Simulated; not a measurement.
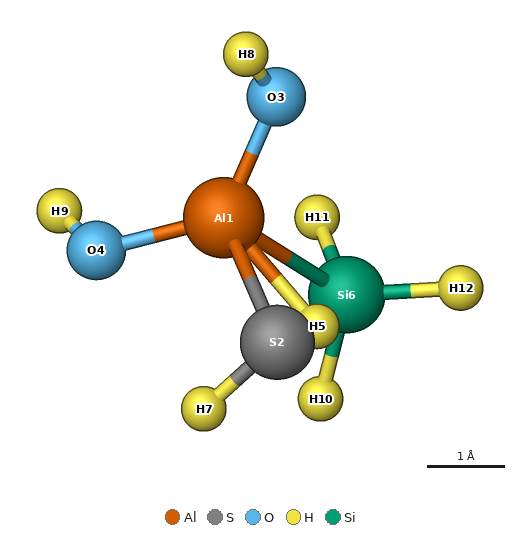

Figure 1. The structure as given in the input (ball-and-stick view, seen at a tilt; atoms are numbered from 1 in the order of the input). Sticks mark near contacts. Bond lengths as drawn: Al–H 1.88 Å, Al–O 1.75 to 1.76 Å, Al–S 2.43 Å, Al–Si 2.64 Å, H–O 0.98 Å, H–S 1.37 Å and H–Si 1.51 to 1.52 Å.

Molecular dynamics of AlSiH₇SO₂ (part 1 of 3)

AlSiH₇SO₂, computed with RKS BLYP/cc-pVDZ.

It belongs to a series of runs on one base structure; here: dynamics from the highest image of the converged band. Figures and captions count atoms from 1; the log counts them from 0 in places.

The input:
```yaml
crystal:
  periodic: [false, false, false]
  atoms:
    - { symbol: Al, position_ang: [0.16355, -0.663771, 0.559222] }
    - { symbol: S, position_ang: [1.766395, -1.124078, -1.214896] }
    - { symbol: O, position_ang: [0.945768, -0.190819, 2.054233] }
    - { symbol: O, position_ang: [-1.100599, -1.855676, 0.30852] }
    - { symbol: H, position_ang: [0.784925, 0.220422, -0.976018] }
    - { symbol: Si, position_ang: [-0.51493, 1.658365, -0.50365] }
    - { symbol: H, position_ang: [0.777804, -1.703741, -1.967495] }
    - { symbol: H, position_ang: [1.339678, -0.889562, 2.611937] }
    - { symbol: H, position_ang: [-1.874188, -1.842323, 0.904467] }
    - { symbol: H, position_ang: [-1.279686, 1.618509, -1.801577] }
    - { symbol: H, position_ang: [-1.503128, 1.997834, 0.593399] }
    - { symbol: H, position_ang: [0.494312, 2.774838, -0.568044] }
basis:
  gaussian: { orbitals: cc-pVDZ }
hamiltonian:
  xc: blyp
md:
  timestep: 0.5
  n_steps: 200
  ensemble: nve
  temperature: 300.0
  initial_velocities: maxwell_boltzmann
  seed: 4325
```

Launched with:
```bash
dft run input.yaml --threads 2 --pin off --max-ram 3072MiB --backend cpu --events-out ev --progress --plain --runs-dir out
```

The program's output:
```
Engine: dft, aarch64-unknown-linux-gnu
Functional definition: BLYP
  parameter beta = 0.0042
  parameter a = 0.04918
  parameter b = 0.132
  parameter c = 0.2533
  parameter d = 0.349
  exchange = b88_x(beta = beta)
  correlation = lyp_c(a = a, b = b, c = c, d = d)
1418 factors; their error is unknown
mean field evaluation 1: about -29505.5049 eV, gradient 8.6e1 eV
mean field evaluation 2: about -29350.0872 eV, gradient 2.3e2 eV
mean field evaluation 4: about -29516.6264 eV, gradient 2.5e1 eV
mean field evaluation 8: about -29518.9702 eV, gradient 6.9e-1 eV
mean field evaluation 16: about -29518.9111 eV, gradient 1.6e-3 eV
mean field -29518.91112996 eV, -1084.7999753895 hartree, gradient 5.8e-5 eV, S^2 0.000000; 0 other end points of the search recorded, 0 dependent functions left out
the calculation of the forces begins
reference -29518.91155079 eV, -1084.7999908548 hartree; 33, 33 occupied and 84, 84 virtual orbitals, 1418 factors
md step     0: t =     0.00 fs  T =   300.0 K  F+E_penalty+E_count = -29518.91112996 eV  E_kin = 0.387780 eV  conserved = -29518.52334997 eV  (31 SCF iters)
these checks for a lower state are left out or cut short: starts, cluster_reference, orbital_swaps, neighbouring_geometries, increment
1418 factors; their error is unknown
mean field -29518.90945695 eV, -1084.7999139075 hartree, gradient 9.9e-6 eV, S^2 0.000000; 0 other end points of the search recorded, 0 dependent functions left out
the calculation of the forces begins
reference -29518.90987786 eV, -1084.7999293756 hartree; 33, 33 occupied and 84, 84 virtual orbitals, 1418 factors
md step     1: t =     0.50 fs  T =   298.7 K  F+E_penalty+E_count = -29518.90945695 eV  E_kin = 0.386127 eV  conserved = -29518.52333007 eV  (31 SCF iters)
[... from here on the SCF iterations and repeated set-up lines of each step are left out, up to the last step ...]
md step     2: t =     1.00 fs  T =   294.8 K  F+E_penalty+E_count = -29518.90433566 eV  E_kin = 0.381051 eV  conserved = -29518.52328441 eV  (31 SCF iters)
md step     3: t =     1.50 fs  T =   288.7 K  F+E_penalty+E_count = -29518.89646636 eV  E_kin = 0.373235 eV  conserved = -29518.52323093 eV  (31 SCF iters)
md step     4: t =     2.00 fs  T =   281.2 K  F+E_penalty+E_count = -29518.88668252 eV  E_kin = 0.363495 eV  conserved = -29518.52318772 eV  (32 SCF iters)
md step     5: t =     2.50 fs  T =   272.7 K  F+E_penalty+E_count = -29518.87567382 eV  E_kin = 0.352509 eV  conserved = -29518.52316440 eV  (31 SCF iters)
md step     6: t =     3.00 fs  T =   263.6 K  F+E_penalty+E_count = -29518.86383738 eV  E_kin = 0.340679 eV  conserved = -29518.52315820 eV  (31 SCF iters)
md step     7: t =     3.50 fs  T =   253.9 K  F+E_penalty+E_count = -29518.85131725 eV  E_kin = 0.328161 eV  conserved = -29518.52315662 eV  (31 SCF iters)
md step     8: t =     4.00 fs  T =   243.7 K  F+E_penalty+E_count = -29518.83818614 eV  E_kin = 0.315040 eV  conserved = -29518.52314656 eV  (31 SCF iters)
md step     9: t =     4.50 fs  T =   233.3 K  F+E_penalty+E_count = -29518.82464448 eV  E_kin = 0.301523 eV  conserved = -29518.52312123 eV  (31 SCF iters)
md step    10: t =     5.00 fs  T =   222.8 K  F+E_penalty+E_count = -29518.81112349 eV  E_kin = 0.288040 eV  conserved = -29518.52308331 eV  (32 SCF iters)
md step    11: t =     5.50 fs  T =   212.9 K  F+E_penalty+E_count = -29518.79824253 eV  E_kin = 0.275200 eV  conserved = -29518.52304302 eV  (31 SCF iters)
md step    12: t =     6.00 fs  T =   204.0 K  F+E_penalty+E_count = -29518.78665041 eV  E_kin = 0.263638 eV  conserved = -29518.52301291 eV  (32 SCF iters)
md step    13: t =     6.50 fs  T =   196.4 K  F+E_penalty+E_count = -29518.77683037 eV  E_kin = 0.253828 eV  conserved = -29518.52300226 eV  (31 SCF iters)
md step    14: t =     7.00 fs  T =   190.3 K  F+E_penalty+E_count = -29518.76895517 eV  E_kin = 0.245942 eV  conserved = -29518.52301333 eV  (31 SCF iters)
md step    15: t =     7.50 fs  T =   185.5 K  F+E_penalty+E_count = -29518.76285332 eV  E_kin = 0.239813 eV  conserved = -29518.52303984 eV  (31 SCF iters)
md step    16: t =     8.00 fs  T =   181.8 K  F+E_penalty+E_count = -29518.75810797 eV  E_kin = 0.235039 eV  conserved = -29518.52306940 eV  (32 SCF iters)
md step    17: t =     8.50 fs  T =   178.8 K  F+E_penalty+E_count = -29518.75426002 eV  E_kin = 0.231174 eV  conserved = -29518.52308635 eV  (31 SCF iters)
md step    18: t =     9.00 fs  T =   176.4 K  F+E_penalty+E_count = -29518.75105324 eV  E_kin = 0.227975 eV  conserved = -29518.52307818 eV  (31 SCF iters)
md step    19: t =     9.50 fs  T =   174.5 K  F+E_penalty+E_count = -29518.74862770 eV  E_kin = 0.225586 eV  conserved = -29518.52304199 eV  (31 SCF iters)
md step    20: t =    10.00 fs  T =   173.7 K  F+E_penalty+E_count = -29518.74756982 eV  E_kin = 0.224585 eV  conserved = -29518.52298526 eV  (31 SCF iters)
md step    21: t =    10.50 fs  T =   174.7 K  F+E_penalty+E_count = -29518.74878416 eV  E_kin = 0.225858 eV  conserved = -29518.52292659 eV  (31 SCF iters)
md step    22: t =    11.00 fs  T =   178.2 K  F+E_penalty+E_count = -29518.75321152 eV  E_kin = 0.230325 eV  conserved = -29518.52288632 eV  (31 SCF iters)
md step    23: t =    11.50 fs  T =   184.6 K  F+E_penalty+E_count = -29518.76151288 eV  E_kin = 0.238634 eV  conserved = -29518.52287844 eV  (31 SCF iters)
md step    24: t =    12.00 fs  T =   194.1 K  F+E_penalty+E_count = -29518.77385297 eV  E_kin = 0.250948 eV  conserved = -29518.52290471 eV  (31 SCF iters)
md step    25: t =    12.50 fs  T =   206.5 K  F+E_penalty+E_count = -29518.78987312 eV  E_kin = 0.266918 eV  conserved = -29518.52295544 eV  (31 SCF iters)
md step    26: t =    13.00 fs  T =   221.1 K  F+E_penalty+E_count = -29518.80884285 eV  E_kin = 0.285827 eV  conserved = -29518.52301538 eV  (31 SCF iters)
md step    27: t =    13.50 fs  T =   237.4 K  F+E_penalty+E_count = -29518.82989532 eV  E_kin = 0.306824 eV  conserved = -29518.52307179 eV  (31 SCF iters)
md step    28: t =    14.00 fs  T =   254.6 K  F+E_penalty+E_count = -29518.85222794 eV  E_kin = 0.329109 eV  conserved = -29518.52311890 eV  (31 SCF iters)
md step    29: t =    14.50 fs  T =   272.3 K  F+E_penalty+E_count = -29518.87519467 eV  E_kin = 0.352036 eV  conserved = -29518.52315837 eV  (30 SCF iters)
md step    30: t =    15.00 fs  T =   290.2 K  F+E_penalty+E_count = -29518.89828523 eV  E_kin = 0.375090 eV  conserved = -29518.52319554 eV  (30 SCF iters)
md step    31: t =    15.50 fs  T =   307.8 K  F+E_penalty+E_count = -29518.92104254 eV  E_kin = 0.397808 eV  conserved = -29518.52323407 eV  (30 SCF iters)
md step    32: t =    16.00 fs  T =   324.7 K  F+E_penalty+E_count = -29518.94299286 eV  E_kin = 0.419719 eV  conserved = -29518.52327428 eV  (29 SCF iters)
md step    33: t =    16.50 fs  T =   340.7 K  F+E_penalty+E_count = -29518.96363958 eV  E_kin = 0.440329 eV  conserved = -29518.52331045 eV  (30 SCF iters)
md step    34: t =    17.00 fs  T =   355.3 K  F+E_penalty+E_count = -29518.98254733 eV  E_kin = 0.459215 eV  conserved = -29518.52333209 eV  (30 SCF iters)
md step    35: t =    17.50 fs  T =   368.4 K  F+E_penalty+E_count = -29518.99949606 eV  E_kin = 0.476168 eV  conserved = -29518.52332852 eV  (30 SCF iters)
md step    36: t =    18.00 fs  T =   380.1 K  F+E_penalty+E_count = -29519.01464133 eV  E_kin = 0.491347 eV  conserved = -29518.52329415 eV  (29 SCF iters)
md step    37: t =    18.50 fs  T =   391.0 K  F+E_penalty+E_count = -29519.02859381 eV  E_kin = 0.505360 eV  conserved = -29518.52323424 eV  (29 SCF iters)
md step    38: t =    19.00 fs  T =   401.6 K  F+E_penalty+E_count = -29519.04233336 eV  E_kin = 0.519166 eV  conserved = -29518.52316744 eV  (30 SCF iters)
md step    39: t =    19.50 fs  T =   413.0 K  F+E_penalty+E_count = -29519.05692444 eV  E_kin = 0.533803 eV  conserved = -29518.52312099 eV  (29 SCF iters)
md step    40: t =    20.00 fs  T =   425.5 K  F+E_penalty+E_count = -29519.07309814 eV  E_kin = 0.549976 eV  conserved = -29518.52312180 eV  (29 SCF iters)
md step    41: t =    20.50 fs  T =   439.2 K  F+E_penalty+E_count = -29519.09085372 eV  E_kin = 0.567671 eV  conserved = -29518.52318297 eV  (30 SCF iters)
md step    42: t =    21.00 fs  T =   453.3 K  F+E_penalty+E_count = -29519.10927315 eV  E_kin = 0.585978 eV  conserved = -29518.52329468 eV  (30 SCF iters)
md step    43: t =    21.50 fs  T =   466.7 K  F+E_penalty+E_count = -29519.12667507 eV  E_kin = 0.603248 eV  conserved = -29518.52342702 eV  (30 SCF iters)
md step    44: t =    22.00 fs  T =   477.8 K  F+E_penalty+E_count = -29519.14108029 eV  E_kin = 0.617540 eV  conserved = -29518.52354002 eV  (30 SCF iters)
md step    45: t =    22.50 fs  T =   485.2 K  F+E_penalty+E_count = -29519.15082426 eV  E_kin = 0.627225 eV  conserved = -29518.52359920 eV  (30 SCF iters)
md step    46: t =    23.00 fs  T =   488.5 K  F+E_penalty+E_count = -29519.15508464 eV  E_kin = 0.631498 eV  conserved = -29518.52358664 eV  (29 SCF iters)
md step    47: t =    23.50 fs  T =   487.9 K  F+E_penalty+E_count = -29519.15414659 eV  E_kin = 0.630639 eV  conserved = -29518.52350739 eV  (29 SCF iters)
md step    48: t =    24.00 fs  T =   484.3 K  F+E_penalty+E_count = -29519.14933003 eV  E_kin = 0.625947 eV  conserved = -29518.52338318 eV  (29 SCF iters)
md step    49: t =    24.50 fs  T =   479.2 K  F+E_penalty+E_count = -29519.14263888 eV  E_kin = 0.619392 eV  conserved = -29518.52324670 eV  (29 SCF iters)
md step    50: t =    25.00 fs  T =   474.3 K  F+E_penalty+E_count = -29519.13625000 eV  E_kin = 0.613119 eV  conserved = -29518.52313075 eV  (28 SCF iters)
md step    51: t =    25.50 fs  T =   471.1 K  F+E_penalty+E_count = -29519.13200122 eV  E_kin = 0.608941 eV  conserved = -29518.52305983 eV  (29 SCF iters)
md step    52: t =    26.00 fs  T =   470.3 K  F+E_penalty+E_count = -29519.13101481 eV  E_kin = 0.607971 eV  conserved = -29518.52304345 eV  (29 SCF iters)
md step    53: t =    26.50 fs  T =   472.3 K  F+E_penalty+E_count = -29519.13355102 eV  E_kin = 0.610475 eV  conserved = -29518.52307553 eV  (29 SCF iters)
md step    54: t =    27.00 fs  T =   476.5 K  F+E_penalty+E_count = -29519.13910856 eV  E_kin = 0.615971 eV  conserved = -29518.52313765 eV  (29 SCF iters)
md step    55: t =    27.50 fs  T =   482.4 K  F+E_penalty+E_count = -29519.14671461 eV  E_kin = 0.623508 eV  conserved = -29518.52320636 eV  (29 SCF iters)
md step    56: t =    28.00 fs  T =   489.0 K  F+E_penalty+E_count = -29519.15528751 eV  E_kin = 0.632025 eV  conserved = -29518.52326250 eV  (30 SCF iters)
md step    57: t =    28.50 fs  T =   495.6 K  F+E_penalty+E_count = -29519.16394223 eV  E_kin = 0.640648 eV  conserved = -29518.52329437 eV  (28 SCF iters)
md step    58: t =    29.00 fs  T =   502.0 K  F+E_penalty+E_count = -29519.17216968 eV  E_kin = 0.648870 eV  conserved = -29518.52329994 eV  (28 SCF iters)
md step    59: t =    29.50 fs  T =   508.0 K  F+E_penalty+E_count = -29519.17988336 eV  E_kin = 0.656603 eV  conserved = -29518.52328008 eV  (28 SCF iters)
md step    60: t =    30.00 fs  T =   513.8 K  F+E_penalty+E_count = -29519.18739977 eV  E_kin = 0.664161 eV  conserved = -29518.52323849 eV  (30 SCF iters)
md step    61: t =    30.50 fs  T =   520.0 K  F+E_penalty+E_count = -29519.19538492 eV  E_kin = 0.672205 eV  conserved = -29518.52318032 eV  (28 SCF iters)
md step    62: t =    31.00 fs  T =   527.3 K  F+E_penalty+E_count = -29519.20476556 eV  E_kin = 0.681649 eV  conserved = -29518.52311618 eV  (28 SCF iters)
md step    63: t =    31.50 fs  T =   536.5 K  F+E_penalty+E_count = -29519.21656080 eV  E_kin = 0.693499 eV  conserved = -29518.52306216 eV  (28 SCF iters)
md step    64: t =    32.00 fs  T =   548.2 K  F+E_penalty+E_count = -29519.23163176 eV  E_kin = 0.708596 eV  conserved = -29518.52303553 eV  (28 SCF iters)
md step    65: t =    32.50 fs  T =   562.7 K  F+E_penalty+E_count = -29519.25041596 eV  E_kin = 0.727369 eV  conserved = -29518.52304698 eV  (28 SCF iters)
md step    66: t =    33.00 fs  T =   580.0 K  F+E_penalty+E_count = -29519.27275586 eV  E_kin = 0.749660 eV  conserved = -29518.52309570 eV  (29 SCF iters)
md step    67: t =    33.50 fs  T =   599.4 K  F+E_penalty+E_count = -29519.29789931 eV  E_kin = 0.774729 eV  conserved = -29518.52316987 eV  (29 SCF iters)
md step    68: t =    34.00 fs  T =   620.0 K  F+E_penalty+E_count = -29519.32467293 eV  E_kin = 0.801422 eV  conserved = -29518.52325084 eV  (30 SCF iters)
md step    69: t =    34.50 fs  T =   640.9 K  F+E_penalty+E_count = -29519.35176610 eV  E_kin = 0.828447 eV  conserved = -29518.52331892 eV  (30 SCF iters)
md step    70: t =    35.00 fs  T =   661.2 K  F+E_penalty+E_count = -29519.37804033 eV  E_kin = 0.854682 eV  conserved = -29518.52335829 eV  (29 SCF iters)
md step    71: t =    35.50 fs  T =   680.4 K  F+E_penalty+E_count = -29519.40279090 eV  E_kin = 0.879432 eV  conserved = -29518.52335873 eV  (29 SCF iters)
md step    72: t =    36.00 fs  T =   698.3 K  F+E_penalty+E_count = -29519.42591406 eV  E_kin = 0.902594 eV  conserved = -29518.52331973 eV  (29 SCF iters)
md step    73: t =    36.50 fs  T =   715.4 K  F+E_penalty+E_count = -29519.44793150 eV  E_kin = 0.924681 eV  conserved = -29518.52325056 eV  (29 SCF iters)
md step    74: t =    37.00 fs  T =   732.4 K  F+E_penalty+E_count = -29519.46984775 eV  E_kin = 0.946677 eV  conserved = -29518.52317106 eV  (29 SCF iters)
md step    75: t =    37.50 fs  T =   750.2 K  F+E_penalty+E_count = -29519.49284114 eV  E_kin = 0.969734 eV  conserved = -29518.52310734 eV  (30 SCF iters)
md step    76: t =    38.00 fs  T =   769.6 K  F+E_penalty+E_count = -29519.51786086 eV  E_kin = 0.994778 eV  conserved = -29518.52308251 eV  (30 SCF iters)
md step    77: t =    38.50 fs  T =   790.8 K  F+E_penalty+E_count = -29519.54526901 eV  E_kin = 1.022162 eV  conserved = -29518.52310732 eV  (29 SCF iters)
md step    78: t =    39.00 fs  T =   813.5 K  F+E_penalty+E_count = -29519.57467415 eV  E_kin = 1.051499 eV  conserved = -29518.52317542 eV  (30 SCF iters)
md step    79: t =    39.50 fs  T =   836.9 K  F+E_penalty+E_count = -29519.60502735 eV  E_kin = 1.081761 eV  conserved = -29518.52326657 eV  (30 SCF iters)
md step    80: t =    40.00 fs  T =   859.9 K  F+E_penalty+E_count = -29519.63492825 eV  E_kin = 1.111571 eV  conserved = -29518.52335712 eV  (29 SCF iters)
md step    81: t =    40.50 fs  T =   881.6 K  F+E_penalty+E_count = -29519.66298978 eV  E_kin = 1.139560 eV  conserved = -29518.52342942 eV  (29 SCF iters)
md step    82: t =    41.00 fs  T =   901.0 K  F+E_penalty+E_count = -29519.68811015 eV  E_kin = 1.164633 eV  conserved = -29518.52347737 eV  (29 SCF iters)
md step    83: t =    41.50 fs  T =   917.6 K  F+E_penalty+E_count = -29519.70957181 eV  E_kin = 1.186067 eV  conserved = -29518.52350448 eV  (29 SCF iters)
md step    84: t =    42.00 fs  T =   931.0 K  F+E_penalty+E_count = -29519.72698962 eV  E_kin = 1.203471 eV  conserved = -29518.52351835 eV  (29 SCF iters)
md step    85: t =    42.50 fs  T =   941.3 K  F+E_penalty+E_count = -29519.74019316 eV  E_kin = 1.216669 eV  conserved = -29518.52352411 eV  (29 SCF iters)
md step    86: t =    43.00 fs  T =   948.2 K  F+E_penalty+E_count = -29519.74913989 eV  E_kin = 1.225618 eV  conserved = -29518.52352157 eV  (29 SCF iters)
md step    87: t =    43.50 fs  T =   951.9 K  F+E_penalty+E_count = -29519.75391298 eV  E_kin = 1.230409 eV  conserved = -29518.52350447 eV  (29 SCF iters)
```

Run time: the BLYP/cc-pVDZ dynamics run behind this (12 atoms in its input) took 9.7 min of wall time on 2 threads of Arm Neoverse V2, with a peak memory of 0.17 GiB. The host was shared, and the program was a development build.
